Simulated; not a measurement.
Run report: WH4ClOF, geometry relaxation (part 2 of 2)

WH4ClOF; RKS PBE0/def2-SVP. The input holds or restrains some coordinates. It belongs to a series of runs on one base structure; here: pulled along the bonds that form and break, towards end B.

Geometry of the input (Å):
```
W  0.0000  0.0000  0.0000
O  0.9539  0.0000  1.9156
H  0.0444  -0.2814  2.2528
H  1.7505  0.0000  0.7888
H  0.0000  1.7200  0.0000
F  -1.8500  0.0000  0.0000
Cl 0.0000  -2.3900  0.0000
H  0.0000  0.0000  -1.7200
```

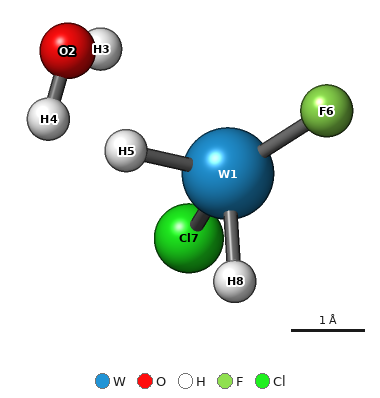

*The geometry at step 12 of the log (ball-and-stick view, seen at a tilt; atoms are numbered from 1 in the order of the input).*

### Trajectory as extended XYZ, continued
```
8
Properties=species:S:1:pos:R:3:forces:R:3 step=3 energy=-19156.11625
W    -0.2842   -0.0034   -0.2686    5.0823  -0.2781   4.5614
O     1.1180    0.0010    2.0114    0.5373   0.1168  -2.7576
H     0.0947   -0.2806    2.2373    3.8600   0.3303  -1.9426
H     1.8658   -0.0048    1.0194   -4.1817  -0.6092   4.5371
H     0.0086    1.7192   -0.0101    0.7205  -0.4371  -0.5871
F    -1.9190    0.0016   -0.0008   -7.2661   0.3634   0.3548
Cl    0.0062   -2.3862   -0.0025    0.7297   0.3563  -0.2790
H     0.0087    0.0018   -1.7490    0.5179   0.1577  -3.8870
8
Properties=species:S:1:pos:R:3:forces:R:3 step=4 energy=-19157.33704
W    -0.3578   -0.0106   -0.3894   -0.2248  -1.9109   5.5506
O     1.2382    0.0005    2.0625   -1.4447  -0.4167  -0.6102
H     0.1696   -0.2695    2.1955    4.8727   0.7529  -1.6231
H     1.8751   -0.0156    1.2137   -3.2061  -0.4847   2.6005
H     0.0218    1.7067   -0.0193    0.1344  -0.9932  -0.5735
F    -2.0842    0.0121    0.0065   -1.7727   0.9938  -0.1767
Cl    0.0220   -2.3794   -0.0094    0.6791   1.5353  -0.2822
H     0.0142    0.0045   -1.8229    0.9622   0.5234  -4.8855
8
Properties=species:S:1:pos:R:3:forces:R:3 step=5 energy=-19158.76397
W    -0.4912   -0.0924   -0.4432    4.6215  -2.1472   1.7548
O     1.2651   -0.0148    2.1492    1.3193   0.7286   2.4017
H     0.3512   -0.2443    2.1406   -0.5146  -0.3798  -0.8824
H     1.8004   -0.0348    1.3716   -0.4225  -0.3372  -0.9317
H     0.0094    1.6238   -0.0504   -0.0906  -1.4237  -0.5047
F    -2.1139    0.0886   -0.0053   -6.0481   1.5513   1.1108
Cl    0.0686   -2.3094   -0.0194    0.4362   1.0809  -0.1205
H     0.0091    0.0318   -1.9062    0.6988   0.9270  -2.8280
8
Properties=species:S:1:pos:R:3:forces:R:3 step=6 energy=-19159.63990
W    -0.4828   -0.1876   -0.4359   -3.6991   1.4307   0.8040
O     1.2811    0.0009    2.2139    2.4588   0.7102   0.7092
H     0.3836   -0.2575    2.1370   -0.9486  -0.4550  -0.7482
H     1.8112   -0.0434    1.3947   -1.1248  -0.1869   0.6102
H     0.0075    1.5032   -0.0989    0.3154  -1.2561  -0.1788
F    -2.2648    0.2090    0.0047    1.8090  -0.1533  -0.6065
Cl    0.1446   -2.2748   -0.0152    0.8276  -0.3744   0.1163
H     0.0184    0.0989   -1.9631    0.3617   0.2847  -0.7061
8
Properties=species:S:1:pos:R:3:forces:R:3 step=7 energy=-19160.08914
W    -0.5749   -0.2087   -0.3898   -1.8354   0.8484  -0.1092
O     1.2710    0.0584    2.1896    1.4076   0.4410   0.2627
H     0.3865   -0.2934    2.1156    0.0023  -0.2163  -0.4764
H     1.7759   -0.0254    1.3538   -0.9617  -0.1530   0.7977
H     0.1421    1.3650   -0.0728   -0.0535  -1.1234  -0.1534
F    -2.3254    0.2531   -0.0532    0.9298  -0.0006  -0.3367
Cl    0.2248   -2.2590    0.0081    0.4794   0.0650   0.0327
H    -0.0012    0.1586   -1.9143    0.0317   0.1389  -0.0174
8
Properties=species:S:1:pos:R:3:forces:R:3 step=8 energy=-19160.32734
W    -0.6701   -0.2299   -0.3506    0.1931   0.3270  -0.9727
O     1.2407    0.1919    2.1508    0.0189  -1.0348  -0.9740
H     0.4282   -0.3764    2.1326    1.3035   0.7083   0.0653
H     1.7347   -0.0806    1.3260   -0.8285   0.3562   1.5302
H     0.2305    1.1930   -0.0651   -0.2532  -0.6519   0.0091
F    -2.3716    0.3403   -0.1268   -0.1435   0.1420  -0.0742
Cl    0.3388   -2.2125    0.0305    0.0376   0.2753   0.0266
H    -0.0324    0.2228   -1.8602   -0.3280  -0.1220   0.3896
8
Properties=species:S:1:pos:R:3:forces:R:3 step=9 energy=-19160.41061
W    -0.6921   -0.2281   -0.3811    0.1019   0.2939  -0.5952
O     1.2055    0.2762    2.1017   -0.7354  -2.0869  -0.2398
H     0.5364   -0.4644    2.2687    1.4942   1.5623  -0.1254
H     1.6890   -0.1032    1.3302   -0.3042   0.4775   0.9695
H     0.2614    1.1166   -0.0287   -0.2245  -0.3504  -0.0903
F    -2.3820    0.3929   -0.2045   -0.1959   0.1161  -0.0652
Cl    0.3755   -2.1707    0.0338    0.0644   0.0831   0.0351
H    -0.0950    0.2293   -1.8831   -0.2007  -0.0956   0.1114
8
Properties=species:S:1:pos:R:3:forces:R:3 step=10 energy=-19160.50960
W    -0.6893   -0.1877   -0.3823   -0.0277   0.1699  -0.4161
O     1.1861    0.2309    2.1262   -0.1780  -1.2699  -0.3498
H     0.5977   -0.5337    2.3389    0.8482   0.8532  -0.0816
H     1.6781   -0.1120    1.3459   -0.3162   0.3551   0.9469
H     0.2475    1.1705   -0.0916   -0.0679  -0.1884  -0.0446
F    -2.3915    0.4142   -0.2402   -0.1394   0.1002  -0.0833
Cl    0.4137   -2.1096    0.0630    0.0685   0.0597  -0.0025
H    -0.1434    0.1759   -1.9226   -0.1874  -0.0798   0.0310
8
Properties=species:S:1:pos:R:3:forces:R:3 step=11 energy=-19160.63447
W    -0.6783   -0.1277   -0.3705   -0.2492   0.1390  -0.4367
O     1.1412    0.1837    2.1778    0.1716  -0.4106  -0.6051
H     0.6957   -0.6294    2.4569    0.2865   0.0943   0.0482
H     1.6581   -0.1124    1.3969   -0.2997   0.2456   0.9036
H     0.2779    1.2178   -0.1585    0.1057   0.0299  -0.0426
F    -2.3968    0.4662   -0.3221    0.1161   0.0096  -0.0288
Cl    0.4932   -2.0251    0.0555    0.0592   0.0492  -0.0847
H    -0.2924    0.0755   -1.9988   -0.1902  -0.1570   0.2461
8
Properties=species:S:1:pos:R:3:forces:R:3 step=12 energy=-19160.73355
W    -0.6719   -0.0763   -0.3783   -0.0299  -0.1360  -0.3841
O     1.0568    0.1684    2.2247   -0.0500  -1.2425  -0.4493
H     0.8088   -0.7178    2.5815    0.3815   0.9233  -0.3130
H     1.6174   -0.0728    1.4525   -0.3553   0.2561   0.9056
H     0.3418    1.2358   -0.2219    0.1182   0.1020  -0.0845
F    -2.3927    0.5185   -0.3452    0.1456   0.0572  -0.0079
Cl    0.5422   -1.9697   -0.0221    0.0096   0.1431  -0.1129
H    -0.4037   -0.0376   -2.0540   -0.2197  -0.1033   0.4460
8
Properties=species:S:1:pos:R:3:forces:R:3 step=13 energy=-19160.81732
W    -0.6508   -0.0549   -0.4063    0.0680  -0.1658  -0.1967
O     0.9389    0.1202    2.2910    0.5458  -1.6315  -0.5490
H     0.9430   -0.7885    2.7043   -0.0325   1.3869  -0.5930
H     1.5543   -0.0144    1.5239   -0.6373   0.2724   1.1230
H     0.4032    1.2449   -0.3355    0.0648   0.0057  -0.0755
F    -2.3538    0.5870   -0.3460    0.0984   0.0705   0.0577
Cl    0.6060   -1.9221   -0.1020    0.0075   0.1088  -0.1382
H    -0.5421   -0.1235   -2.0921   -0.1147  -0.0470   0.3719
8
Properties=species:S:1:pos:R:3:forces:R:3 step=14 energy=-19160.90700
W    -0.6048   -0.0380   -0.4156    0.1387  -0.5533  -0.1858
O     0.8111    0.0563    2.3792    1.0355  -0.4346  -1.3876
H     0.9963   -0.8306    2.7442   -0.2054   0.4779  -0.1961
H     1.4826    0.1130    1.6375   -0.9846   0.0359   1.3610
H     0.5054    1.2182   -0.4784    0.0266   0.0297  -0.0459
F    -2.2814    0.6645   -0.2775    0.1195   0.0801   0.1100
Cl    0.6900   -1.8982   -0.2614   -0.1057   0.2460  -0.0221
H    -0.7004   -0.2366   -2.0908   -0.0246   0.1184   0.3664
8
Properties=species:S:1:pos:R:3:forces:R:3 step=15 energy=-19160.97919
W    -0.5597   -0.1079   -0.4341   -0.2178   0.0748   0.0125
O     0.7316    0.0493    2.4082    1.0206  -0.1795  -1.3903
H     0.9762   -0.8662    2.6436   -0.1681   0.5022  -0.1292
H     1.4118    0.2794    1.7097   -1.0242  -0.2745   1.2723
H     0.5664    1.1312   -0.5611    0.0092  -0.0404  -0.0390
F    -2.1843    0.6883   -0.1558    0.3456  -0.1103   0.1122
Cl    0.7371   -1.9520   -0.2723   -0.0468   0.0875  -0.0745
H    -0.7805   -0.1735   -2.1010    0.0815  -0.0597   0.2360
8
Properties=species:S:1:pos:R:3:forces:R:3 step=16 energy=-19161.02593
W    -0.5433   -0.1212   -0.4403   -0.0597   0.1250   0.1563
O     0.6916    0.0461    2.4238    0.7460  -0.0415  -1.2357
H     0.9395   -0.8728    2.6218   -0.1142   0.3135  -0.0497
H     1.3663    0.3080    1.7431   -0.7909  -0.2315   1.0113
H     0.5874    1.0977   -0.6399    0.0197   0.0148  -0.0418
F    -2.1166    0.7248   -0.0641    0.1286  -0.0473   0.1072
Cl    0.7836   -1.9313   -0.3172    0.0454  -0.1118  -0.0205
H    -0.8096   -0.2027   -2.0900    0.0250  -0.0211   0.0730
8
Properties=species:S:1:pos:R:3:forces:R:3 step=17 energy=-19161.06721
W    -0.4934   -0.1401   -0.4808   -0.4350   0.2614   0.6175
O     0.6129    0.0344    2.4371    0.4786   0.1156  -1.0075
H     0.9304   -0.8526    2.6569   -0.0790   0.0887  -0.0147
H     1.2872    0.3533    1.7946   -0.5198  -0.1631   0.7021
H     0.6121    1.0844   -0.7682    0.0241  -0.0253  -0.0715
F    -2.0045    0.7334    0.0921    0.4679  -0.2527  -0.1306
Cl    0.8041   -1.9701   -0.3865    0.0464  -0.0549  -0.0383
H    -0.8499   -0.1941   -2.1080    0.0169   0.0303  -0.0571
8
Properties=species:S:1:pos:R:3:forces:R:3 step=18 energy=-19161.07147
W    -0.4562   -0.1760   -0.4603   -0.1751   0.2990   0.3163
O     0.5547    0.0455    2.4912    0.7463  -0.2561  -1.1455
H     0.9219   -0.8600    2.5572   -0.2127   0.6603  -0.0082
H     1.1857    0.4978    1.8766   -0.6155  -0.4446   0.8018
H     0.6488    1.0202   -0.8779   -0.0746  -0.1037   0.0576
F    -1.9051    0.7237    0.2197    0.4545  -0.2750  -0.1833
Cl    0.7963   -2.0504   -0.4834   -0.0869   0.1337   0.0668
H    -0.8471   -0.1523   -2.0860   -0.0360  -0.0137   0.0945
8
Properties=species:S:1:pos:R:3:forces:R:3 step=19 energy=-19161.02240 accepted=F
W    -0.4562   -0.1654   -0.4988    0.0921  -0.1197   0.4750
O     0.4883   -0.0476    2.4757    1.9760  -0.9025  -0.9308
H     1.0955   -0.8456    2.6356   -1.3381   1.7316  -0.3936
H     1.0578    0.5395    1.9025   -0.7279  -0.7780   0.9518
H     0.6846    0.9916   -0.9108   -0.0587  -0.0099  -0.0299
F    -1.8533    0.7654    0.2136    0.1077  -0.0588  -0.0585
Cl    0.7812   -2.0478   -0.4713   -0.0888   0.0972  -0.0188
H    -0.8991   -0.1415   -2.1092    0.0377   0.0400   0.0048
8
Properties=species:S:1:pos:R:3:forces:R:3 step=20 energy=-19161.10153
W    -0.4425   -0.1743   -0.4803   -0.0723   0.0684   0.3792
O     0.5159   -0.0157    2.4871    0.2762   0.4043  -0.9750
H     0.9953   -0.8482    2.5738    0.0359  -0.0201   0.0086
H     1.0986    0.5232    1.9067   -0.3819  -0.3768   0.6042
H     0.6487    1.0082   -0.9253    0.0507   0.0203  -0.0301
F    -1.8350    0.7549    0.2389    0.0567  -0.0584  -0.0245
Cl    0.7984   -2.0441   -0.4725    0.0316  -0.0542   0.0225
H    -0.8806   -0.1554   -2.0913    0.0030   0.0166   0.0151
```

### Results in brief

```csv
quantity,value
outcome,converged under the restraints of the input
total energy,−19161.1016 eV
mean-field energy,−19161.1016 eV
"largest force (length of the vector) at the end, held atoms and coordinates included",1.091 eV/Å
hardware,"2 threads of Arm Neoverse V2, 24 GiB of memory available, shared host"
wall time,63 s (CPU time 2 min)
peak memory,0.21 GiB
```
